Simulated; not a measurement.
# What SrZrO3 (model cell, started as cubic perovskite with Zr in the octahedra) distorts into, part 2 of 3

Wanted: the energy along a soft mode of SrZrO3 (model cell, started as cubic perovskite with Zr in the octahedra) and the structure at the end.

DFT PBEsol, scalar-relativistic, plane waves, PAW; PAW set soft_1.

So far, highest frequency on the path or at a solved wavevector (cm⁻¹): step 2 (phonons on a q mesh) 851. Also lowest frequency on the path (cm⁻¹): step 2 -183.

The structure was built from a prototype and need not be the compound's stable phase.

### Step 4. The mode frozen in, largest atomic shift 0.45 Å

The atoms are moved along the unstable eigenvector, the largest shift by 0.45 Å, with the cell fixed.

The input, input.yaml:

```yaml
crystal:
  lattice:
    - [4.1298466918, 4.1298466918, 0.0]
    - [4.1298466918, 0.0, 4.1298466918]
    - [4.1298466918, 0.0, -4.1298466918]
  atoms:
    - { symbol: Sr, position: [0.0, 0.5, 0.5] }
    - { symbol: Sr, position: [0.0, 0.0, 1.0] }
    - { symbol: Zr, position: [0.5, 0.25, 0.75] }
    - { symbol: Zr, position: [0.5, 0.75, 0.25] }
    - { symbol: O, position: [0.4229516069, 0.5770483931, 0.5770483931] }
    - { symbol: O, position: [0.5770483931, -0.0770483931, -0.0770483931] }
    - { symbol: O, position: [0.0, 0.4614758034, 0.0385241966] }
    - { symbol: O, position: [0.0, 0.0385241966, 0.4614758034] }
    - { symbol: O, position: [0.5, 0.4614758034, 0.0385241966] }
    - { symbol: O, position: [0.5, 0.0385241966, 0.4614758034] }
kpoints:
  mp_grid: { grid: [6, 6, 6] }
hamiltonian:
  xc: pbesol
  pseudopotentials: { kind: paw, paw: { folder: soft_1 }, xc_functional: pbe }
scf:
  occupations: { method: gaussian, width: 0.02 }
output:
  forces: true
  stress: true
  eigenvalues: true
```

Started as:

```console
dft run input.yaml --threads 4 --pin off --max-ram 16384MiB --backend cpu --events-out ev --progress --plain --runs-dir out
```

Numbers of over 12 decimals in the logs are rounded to 6 here.

Log:

```text
[...]
Crystal: 10 atoms, lattice volume = 140.874 Å³
Basis set: ecut = 420 eV, 2733 PW (Γ), exchange–correlation on 80×80×80 points (8 copies of the dense FFT grid, shifted against one another)
Bands: 50, of which v1, the nominal top of the filled ones, is band 40 counted from 1 (39 counted from 0)
Symmetry: 8 space group operations
[...]
k-points: 46 of 216
[...]
k-point 0: bands = [... 36 lower, 8.4736, 8.5012, 8.5903, 8.6491, 12.2559, 12.3937, 12.4466, 13.6212, ... 5 higher]
  k-point 1: bands = [... 36 lower, 8.3230, 8.5125, 8.5290, 8.6007, 12.5231, 12.6575, 12.7030, 13.9915, ... 5 higher]
  k-point 2: bands = [... 36 lower, 8.1592, 8.4125, 8.4744, 8.4872, 13.1796, 13.2636, 13.3079, 14.5510, ... 5 higher]
  k-point 45: bands = [... 36 lower, 8.0563, 8.1401, 8.2967, 8.5667, 13.1137, 13.8192, 14.2256, 14.4078, ... 5 higher]
[key lines of the parts left out:]
SCF converged after 9 iterations
Free energy (F): -18625.143090 eV
Fermi energy:    10.502049 eV
P = ⅓ Tr σ = -3.3938 GPa (-33.938 kbar)
```

Wall time 6.3 s (4 threads of Arm Neoverse V1, shared host); peak memory 0.61 GiB; 25 s of CPU time.

Numbers from this step:

| Item | Value |
| --- | --- |
| pressure | -3.394 GPa |
| gap on the k-mesh | 3.508 eV |
| energy from the undistorted cell | -42.39 meV/atom |

The energy, extrapolated to zero smearing, is -42.39 meV/atom against the undistorted cell.

The run ends at a pressure of -3.39 GPa, with forces up to 0.33 eV/Å.

### Step 5. Energy along the mode, all amplitudes (two of the runs are shown above)

An imaginary frequency means negative curvature, so the energy should fall and then rise again as anharmonic terms take over.

Numbers from this step:

```
depth at the lowest point sampled  : 42.39 meV/atom
largest atomic shift at that point : 0.45 Å
```

Energy from the parent against largest atomic shift:

```csv
largest atomic shift (Å),energy from the parent (meV/atom)
0.000,0
0.040,-0.626
0.080,-2.48
0.140,-7.33
0.220,-16.8
0.320,-30.4
0.450,-42.4
0.600,-28.8
```

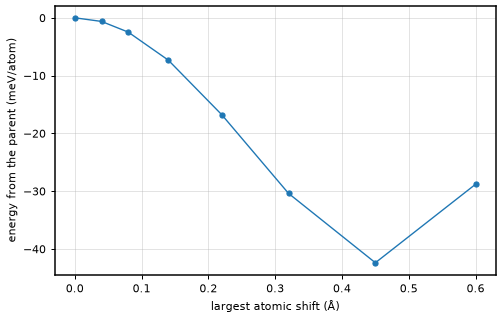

Energy from the parent, plotted against largest atomic shift.

Displacement at unit largest shift by atom:

```csv
atom,x (Å),y (Å),z (Å),size
Sr1,0.000,0.000,0.000,0.000
Sr2,0.000,0.000,0.000,0.000
Zr3,0.000,0.000,0.000,0.000
Zr4,0.000,0.000,0.000,0.000
O5,0.707,-0.707,0.000,1.000
O6,-0.707,0.707,0.000,1.000
O7,0.000,0.000,-0.707,0.707
O8,0.000,0.000,0.707,0.707
O9,0.000,0.000,-0.707,0.707
O10,0.000,0.000,0.707,0.707
```

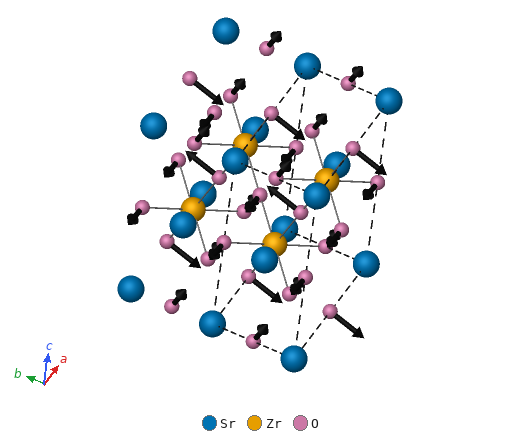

Displacement at unit largest shift as arrows, the longest 1.000 Å. 1×2×1 cells are drawn. Some periodic images of atoms are drawn too.

The lowest of the steps tried is at 0.45 Å, 42.4 meV/atom below the parent; the bottom of the well need not coincide with a step.

### Step 6. Relaxing from the distorted cell

Starting from the lowest point found, all atoms and the cell are let go, so that strain and other modes of the same symmetry can join in.

Edit input.yaml of step 4 so:

```diff
@@ -22,3 +22,3 @@
 scf:
-  occupations: { method: gaussian, width: 0.02 }
+  occupations: { method: fixed }
 output:
@@ -27 +27,10 @@
   eigenvalues: true
+  write_density: true
+  write_potential: true
+  elf: true
+  volumetric_format: npy
+relax:
+  adjacent_minimum: "off"
+  f_tol: 0.002
+  max_steps: 120
+  cell: { stress_tol: 0.03 }
```

Log:

```text
[...]
Crystal: 10 atoms, lattice volume = 140.874 Å³
Basis set: ecut = 420 eV, 2733 PW (Γ), exchange–correlation on 80×80×80 points (8 copies of the dense FFT grid, shifted against one another)
Bands: 50, of which v1, the nominal top of the filled ones, is band 40 counted from 1 (39 counted from 0)
Symmetry: 8 space group operations
[...]
k-points: 46 of 216
[...]
SCF iter   1: F=—  HF=-18625.698284 eV  |F-HF|=—  |Δ(HF+E_count)|=         —  Δρ=5.78e-2  dr2=3.36e0  ethr=3.10e-3  ⟨swp⟩=5.8  Hψ=9650  notcnv=0  defer=311
[...]
SCF iter   9: F=-18625.143090 eV  HF=-18625.143090 eV  |F-HF|=1.34e-9  |Δ(HF+E_count)|=   8.00e-8  Δρ=2.54e-6  dr2=8.70e-9  ethr=1.25e-10  ⟨swp⟩=24.3  Hψ=24248  notcnv=0
SCF 1 converged in 9 iterations: F = -18625.143090 eV  dr2 = 8.70e-9
[...]
relax step   1: F+E_penalty+E_count = -18625.14309012 eV  Δ(F+E_penalty+E_count) = +0.000e0 eV  max|allowed force component| = 2.346e-1 eV/Å  Δτ_max = 0.0000 Å  P = -3.394 GPa  Ω = 140.874 Å³  (9 SCF iters, dr2 threshold 1.00e-7 eV, accepted)
Crystal: 10 atoms, lattice volume = 135.421 Å³
Basis set: ecut = 420 eV, 2677 PW (Γ), exchange–correlation on 80×80×80 points (8 copies of the dense FFT grid, shifted against one another)
[...]
iter 1 solved again at ethr=2.69e-4 eV; its pass at ethr=3.10e-3 eV (dr2=2.15e-1 eV) is discarded
[...]
SCF iter   7: F=-18625.203934 eV  HF=-18625.203934 eV  |F-HF|=1.36e-7  |Δ(HF+E_count)|=   3.47e-6  Δρ=1.97e-5  dr2=4.52e-7  ethr=1.25e-9  ⟨swp⟩=23.2  Hψ=25307  notcnv=0
SCF 2 converged in 7 iterations: F = -18625.203934 eV  dr2 = 4.52e-7
[...]
relax step   2: F+E_penalty+E_count = -18625.20393405 eV  Δ(F+E_penalty+E_count) = -6.084e-2 eV  max|allowed force component| = 2.929e-1 eV/Å  Δτ_max = 0.1169 Å  P = +2.478 GPa  Ω = 135.421 Å³  energy of the carried Pulay correction = +1.092e-2 eV  (7 SCF iters, dr2 threshold 1.00e-6 eV, accepted)
Crystal: 10 atoms, lattice volume = 136.385 Å³
Basis set: ecut = 420 eV, 2697 PW (Γ), exchange–correlation on 80×80×80 points (8 copies of the dense FFT grid, shifted against one another)
[...]
SCF iter   7: F=-18625.237655 eV  HF=-18625.237655 eV  |F-HF|=4.15e-8  |Δ(HF+E_count)|=   4.30e-7  Δρ=1.18e-5  dr2=1.47e-7  ethr=1.25e-9  ⟨swp⟩=22.6  Hψ=23956  notcnv=0
SCF 3 converged in 7 iterations: F = -18625.237655 eV  dr2 = 1.47e-7
[...]
relax step   3: F+E_penalty+E_count = -18625.23765513 eV  Δ(F+E_penalty+E_count) = -3.372e-2 eV  max|allowed force component| = 1.296e-1 eV/Å  Δτ_max = 0.0670 Å  P = +1.026 GPa  Ω = 136.385 Å³  energy of the carried Pulay correction = +8.957e-3 eV  (7 SCF iters, dr2 threshold 1.00e-6 eV, accepted)
[...]
relax step   4: F+E_penalty+E_count = -18625.24601599 eV  Δ(F+E_penalty+E_count) = -8.361e-3 eV  max|allowed force component| = 3.467e-2 eV/Å  Δτ_max = 0.0176 Å  P = +0.158 GPa  Ω = 137.134 Å³  energy of the carried Pulay correction = +7.442e-3 eV  (6 SCF iters, dr2 threshold 1.00e-6 eV, accepted)
[...]
relax step   5: F+E_penalty+E_count = -18625.24704159 eV  Δ(F+E_penalty+E_count) = -1.026e-3 eV  max|allowed force component| = 1.015e-2 eV/Å  Δτ_max = 0.0129 Å  P = +0.058 GPa  Ω = 137.061 Å³  energy of the carried Pulay correction = +7.590e-3 eV  (5 SCF iters, dr2 threshold 2.12e-7 eV, accepted)
[...]
relax step   6: F+E_penalty+E_count = -18625.24721004 eV  Δ(F+E_penalty+E_count) = -1.685e-4 eV  max|allowed force component| = 3.346e-3 eV/Å  Δτ_max = 0.0035 Å  P = -0.053 GPa  Ω = 137.170 Å³  energy of the carried Pulay correction = +7.370e-3 eV  (5 SCF iters, dr2 threshold 4.09e-7 eV, accepted)
[...]
relax step   7: F+E_penalty+E_count = -18625.24730992 eV  Δ(F+E_penalty+E_count) = -9.988e-5 eV  max|allowed force component| = 9.236e-5 eV/Å  Δτ_max = 0.0008 Å  P = -0.000 GPa  Ω = 137.128 Å³  energy of the carried Pulay correction = +7.455e-3 eV  (5 SCF iters, dr2 threshold 1.74e-8 eV, accepted)
[...]
relax step   8: F+E_penalty+E_count = -18625.24097659 eV  Δ(F+E_penalty+E_count) = +6.333e-3 eV  max|allowed force component| = 1.859e-4 eV/Å  Δτ_max = 0.0000 Å  P = -0.090 GPa  Ω = 137.128 Å³  stress off target by 1.10e-1 GPa  SCF on the basis re-selected at this cell (its energy is not comparable with the rows above)  (7 SCF iters)
[...]
relax step   9: F+E_penalty+E_count = -18625.24116278 eV  Δ(F+E_penalty+E_count) = -1.862e-4 eV  max|allowed force component| = 1.084e-4 eV/Å  Δτ_max = 0.0005 Å  P = +0.002 GPa  Ω = 137.048 Å³  energy of the carried Pulay correction = +1.623e-4 eV  (4 SCF iters, dr2 threshold 3.03e-8 eV, accepted)
[...]
SCF iter   1: F=—  HF=-18625.240959 eV  |F-HF|=—  |Δ(HF+E_count)|=         —  Δρ=5.75e-6  dr2=1.42e-8  ethr=4.10e-7  ⟨swp⟩=4.0  Hψ=16394  notcnv=0  defer=368
eigensolver tolerance schedule: the retry pair's looser diagonalisation over-reported the residual by 23148.53 of it (diagonalisation noise at an unbounded share of the residual, at the tolerance the schedule requests for it); recorded, not acted on — ethr = c·dr2/N_el stays at c = 1.0e-1
[...]
SCF iter   2: F=—  HF=-18625.240964 eV  |F-HF|=—  |Δ(HF+E_count)|=   5.34e-6  Δρ=3.15e-6  dr2=5.85e-9  ethr=1.77e-11  ⟨swp⟩=4.0  Hψ=6421  notcnv=0  defer=364
[...]
SCF iter   5: F=-18625.240964 eV  HF=-18625.240964 eV  |F-HF|=7.28e-12  |Δ(HF+E_count)|=  5.46e-11  Δρ=1.21e-7  dr2=1.12e-11  ethr=1.00e-12  ⟨swp⟩=20.0  Hψ=20028  notcnv=0
SCF 10 converged in 5 iterations: F = -18625.240964 eV  dr2 = 1.12e-11
relax step  10: F+E_penalty+E_count = -18625.24096402 eV  Δ(F+E_penalty+E_count) = +1.988e-4 eV  max|allowed force component| = 1.026e-4 eV/Å  Δτ_max = 0.0000 Å  P = +0.001 GPa  Ω = 137.048 Å³  stress off target by 4.15e-3 GPa  SCF on the basis re-selected at this cell (its energy is not comparable with the rows above)  (5 SCF iters)
[...]
SCF converged after 5 iterations
Free energy (F): -18625.240964 eV
[...]
Internal energy: -18625.240964 eV  (E = F + TS)
E sigma→0 (E₀):  -18625.240964 eV
Fermi energy:    8.981884 eV
[...]
--- Forces (eV/Å), atoms counted from 1 ---
  atom   1  Sr     0.00001962    -0.00001962     0.00000000
  atom   2  Sr    -0.00001962     0.00001962     0.00000000
  atom   3  Zr     0.00000000     0.00000000     0.00000000
  atom   4  Zr     0.00000000     0.00000000     0.00000000
  atom   5  O      0.00002070    -0.00002070     0.00000000
  atom   6  O     -0.00002070     0.00002070     0.00000000
  atom   7  O      0.00000000     0.00000000    -0.00010257
  atom   8  O     -0.00000000     0.00000000     0.00010257
  atom   9  O      0.00000000     0.00000000    -0.00010257
  atom  10  O      0.00000000     0.00000000     0.00010257
  max |Σ_I F_I| component: 6.51e-19 eV/Å
--- Stress (GPa, compression-positive) ---
        0.001613      -0.002536       0.000000
       -0.002536       0.001613       0.000000
        0.000000       0.000000      -0.000138
  P = ⅓ Tr σ = 0.0010 GPa (0.010 kbar)
--- Band table (eV; the first three rows and the last of 46) ---
  k-point 0: bands = [... 36 lower, 8.7447, 8.7800, 8.8569, 8.9089, 12.5785, 12.8283, 12.9341, 14.1320, ... 6 higher]
  k-point 1: bands = [... 36 lower, 8.6487, 8.7695, 8.8108, 8.8182, 12.8390, 13.0929, 13.1725, 14.4751, ... 6 higher]
  k-point 2: bands = [... 36 lower, 8.4823, 8.6320, 8.7748, 8.8382, 13.4888, 13.6986, 13.7484, 14.9154, ... 6 higher]
  k-point 45: bands = [... 36 lower, 8.3898, 8.4393, 8.6194, 8.8645, 13.5240, 14.1573, 14.4930, 14.7392, ... 6 higher]
--- Relaxed structure (8 steps of the walk, 8 accepted, 2 SCFs on fresh bases) ---
  F+E_penalty+E_count = -18625.24096402 eV   max|allowed force component| = 1.026e-4 eV/Å   (the final SCF, on the basis selected at the relaxed cell)
  cell:  # Å, volume = 137.0480 Å³
    - [4.098057, 4.098057, 0.0]
    - [4.104437, -0.00638041, 4.067584]
    - [4.104437, -0.00638041, -4.067584]
  atoms:
    - { symbol: Sr, position: [0.011872, 0.488128, 0.488128] }
    - { symbol: Sr, position: [-0.011872, 0.011872, 1.011872] }
    - { symbol: Zr, position: [0.500000, 0.25, 0.75] }
    - { symbol: Zr, position: [0.500000, 0.750000, 0.250000] }
    - { symbol: O, position: [0.414673, 0.585327, 0.585327] }
    - { symbol: O, position: [0.585327, -0.085327, -0.085327] }
    - { symbol: O, position: [3.2526065174565133e-19, 0.452796, 0.047204] }
    - { symbol: O, position: [3.2526065174565133e-19, 0.047204, 0.452796] }
    - { symbol: O, position: [0.500000, 0.452796, 0.047204] }
    - { symbol: O, position: [0.500000, 0.047204, 0.452796] }
```

It took 64 s on 4 threads; peak memory 0.65 GiB; 4.2 min of CPU time.

Relaxation path:

```csv
step,energy less that of the first step (eV),largest force component (eV/Å),pressure (GPa),volume (Å³)
1,0.0000,0.2346,-3.39,140.87
2,-0.0608,0.2929,2.48,135.42
3,-0.0946,0.1296,1.03,136.39
4,-0.1029,0.0347,0.16,137.13
5,-0.1040,0.0101,0.06,137.06
6,-0.1041,0.0033,-0.05,137.17
7,-0.1042,0.0001,0.00,137.13
8*,-0.0979,0.0002,-0.09,137.13
9,-0.0981,0.0001,0.00,137.05
10*,-0.0979,0.0001,0.00,137.05
```

Relaxation steps marked * repeat the geometry before them on a plane-wave basis chosen anew for their cell, so energy and pressure can jump there.

The run keeps the 8 symmetry operations that it works with, so distortions that break them were not tested.

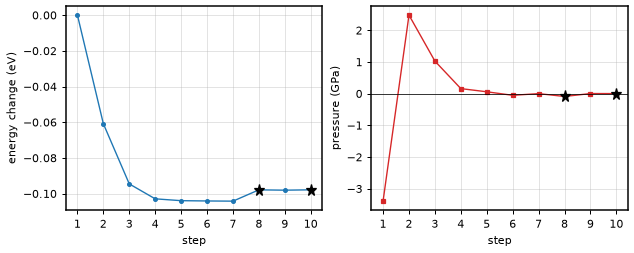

Energy and pressure along the relaxation. Stars mark steps on a basis chosen anew.

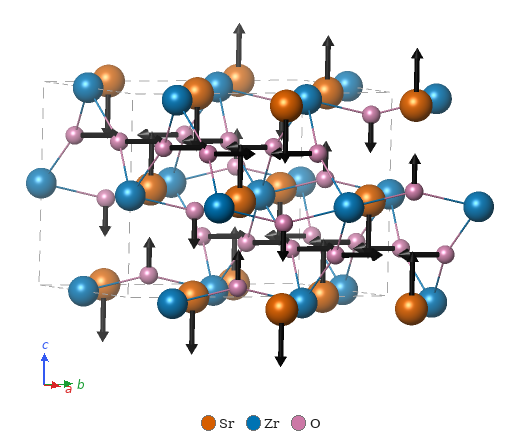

Displacements in the relaxation, exaggerated, measured against the changing cell; the longest in the cell stands for 0.07 Å. 2×1×1 conventional cells are drawn. Some periodic images of atoms are drawn too.

```csv
"conventional cell, symmetrised",before,after,change
a (Å),5.840,5.796,-0.8 %
b (Å),8.260,8.135,-1.5 %
c (Å),5.840,5.814,-0.5 %
volume (Å³/atom),14.09,13.70,-2.7 %
```

The atoms that moved most (Å, as changes of fractional coordinates times the final cell):

```csv
atom,dx,dy,dz,length
O10,0.000,0.000,0.071,0.071
O8,0.000,0.000,0.071,0.071
O7,0.000,0.000,-0.071,0.071
O9,0.000,0.000,-0.071,0.071
Sr2,0.049,-0.049,0.000,0.069
Sr1,-0.049,0.049,0.000,0.069
O6,-0.034,0.034,0.000,0.048
O5,0.034,-0.034,0.000,0.048
```

Final coordinates:

```cif
data_structure
_symmetry_space_group_name_H-M 'P 1'
_symmetry_Int_Tables_number 1
_cell_length_a 5.7955
_cell_length_b 5.7786
_cell_length_c 5.7786
_cell_angle_alpha 89.483
_cell_angle_beta 59.903
_cell_angle_gamma 59.903
_cell_volume 137.05
loop_
_atom_site_label
_atom_site_type_symbol
_atom_site_fract_x
_atom_site_fract_y
_atom_site_fract_z
_atom_site_occupancy
Sr1 Sr 0.01187 0.48813 0.48813 1
Sr2 Sr 0.98813 0.01187 0.01187 1
Zr3 Zr 0.50000 0.25000 0.75000 1
Zr4 Zr 0.50000 0.75000 0.25000 1
O5 O 0.41467 0.58533 0.58533 1
O6 O 0.58533 0.91467 0.91467 1
O7 O 0.00000 0.45280 0.04720 1
O8 O 0.00000 0.04720 0.45280 1
O9 O 0.50000 0.45280 0.04720 1
O10 O 0.50000 0.04720 0.45280 1
```

Numbers from this step:

* pressure: 0.001030 GPa
* gap on the k-mesh: 3.597 eV
* volume per atom: 13.70 Å³

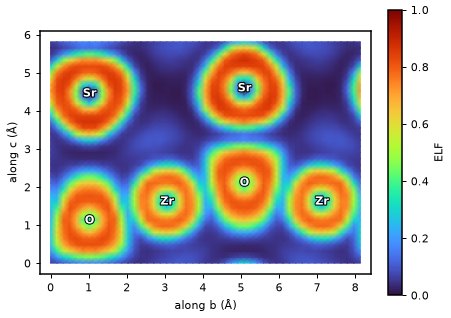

ELF in the bc plane of the conventional cell at fractional x = 0.000, with atoms of Sr and Zr and O within 0.2 Å of it. It is the smooth field of the valence electrons, not physical close to the nuclei. The map starts off the cell's origin, so that atoms lie inside it.

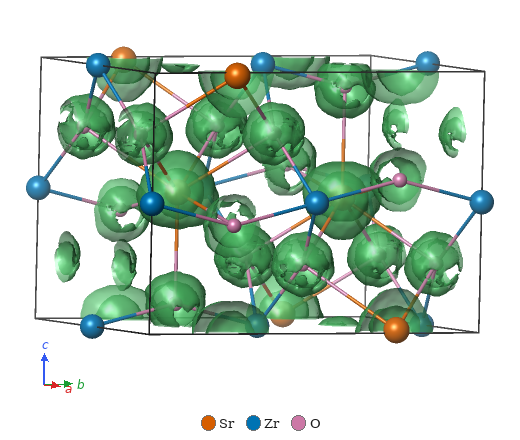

Surface of ELF = 0.8.

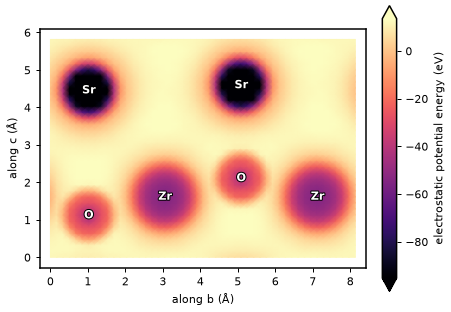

Electrostatic potential energy in the bc plane of the conventional cell at fractional x = 0.000, with atoms of Sr and Zr and O within 0.2 Å of it. With pseudopotentials it is smooth inside the atoms' cores, unlike the true potential. The map starts off the cell's origin, so that atoms lie inside it.

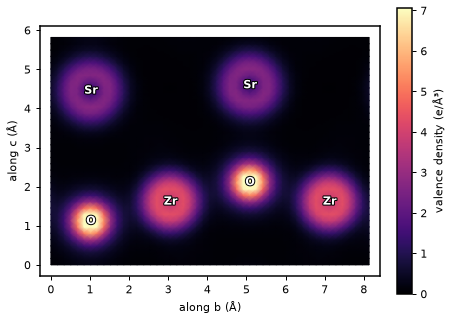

Valence density in the bc plane of the conventional cell at fractional x = 0.000, with atoms of Sr and Zr and O within 0.2 Å of it. It is the smooth field of the valence electrons, not physical close to the nuclei. The map starts off the cell's origin, so that atoms lie inside it.

The distorted start has space group Imma; the relaxation ends in Imma.

### Step 7. The new phase in its own primitive cell

The relaxed structure is symmetrised, reduced to its primitive cell and relaxed tightly, as its phonons need.

The input, input.yaml:

```yaml
crystal:
  lattice:
    - [-2.8977636688, 4.0675840154, 2.9067869264]
    - [2.8977636688, -4.0675840154, 2.9067869264]
    - [2.8977636688, 4.0675840154, -2.9067869264]
  atoms:
    - { symbol: Sr, position: [0.2381280866, 0.9881280866, 0.25] }
    - { symbol: Sr, position: [0.7618719134, 0.0118719134, 0.75] }
    - { symbol: Zr, position: [0.5, 0.5, 0.0] }
    - { symbol: Zr, position: [0.0, 0.5, 0.5] }
    - { symbol: O, position: [0.3353274631, 0.5853274631, 0.75] }
    - { symbol: O, position: [0.6646725369, 0.4146725369, 0.25] }
    - { symbol: O, position: [0.7972039181, 0.0, 0.2972039181] }
    - { symbol: O, position: [0.2027960819, 0.0, 0.7027960819] }
    - { symbol: O, position: [0.7972039181, 0.5, 0.7972039181] }
    - { symbol: O, position: [0.2027960819, 0.5, 0.2027960819] }
kpoints:
  mp_grid: { grid: [6, 6, 6] }
hamiltonian:
  xc: pbesol
  pseudopotentials: { kind: paw, paw: { folder: soft_1 }, xc_functional: pbe }
scf:
  occupations: { method: fixed }
output:
  forces: true
  stress: true
  eigenvalues: true
relax:
  adjacent_minimum: "off"
  f_tol: 0.001
  max_steps: 60
  cell: { stress_tol: 0.01 }
```

Log:

```text
[...]
Crystal: 10 atoms, lattice volume = 137.048 Å³
Basis set: ecut = 420 eV, 2709 PW (Γ), exchange–correlation on 80×80×80 points (8 copies of the dense FFT grid, shifted against one another)
Bands: 50, of which v1, the nominal top of the filled ones, is band 40 counted from 1 (39 counted from 0)
Symmetry: 8 space group operations
[...]
k-points: 46 of 216
[...]
- { symbol: Zr, position: [0.500000, 0.500000, 0.0] }
    - { symbol: Zr, position: [0.0, 0.5, 0.5] }
    - { symbol: O, position: [0.335327, 0.5853274631, 0.75] }
    - { symbol: O, position: [0.664673, 0.414673, 0.250000] }
    - { symbol: O, position: [0.797204, 5.551115123125783e-17, 0.297204] }
    - { symbol: O, position: [0.202796, -2.7755575615628914e-17, 0.702796] }
    - { symbol: O, position: [0.797204, 0.5, 0.797204] }
    - { symbol: O, position: [0.202796, 0.5, 0.2027960819] }
[key lines of the parts left out:]
SCF converged after 7 iterations
Free energy (F): -18625.240964 eV
Fermi energy:    8.981886 eV
P = ⅓ Tr σ = 0.0010 GPa (0.010 kbar)
```

The job ended after 14 s (4 threads; peak memory 0.62 GiB).

Little changed from the start: no atom moved by 0.005 Å and no cell edge by 0.1 %.

This step gave:

```
pressure           : 0.001032 GPa
direct gap on mesh : 3.670 eV
```

The largest force component left is 0.10 meV/Å and the pressure is 0.001 GPa, within the tolerances set. The cell now holds 13.70 Å³/atom.

(Part 2 of 3 ends here.)

[Logs are printed without paths, hosts, clocks, repeated set-up lines and the standing remarks that a program may print on its own settings, such as how far it seeks lower states.]

[Hosts, paths, dates, database ids (printed as entryN), source tags and the programs' standing remarks are cut or masked in the printed files.]
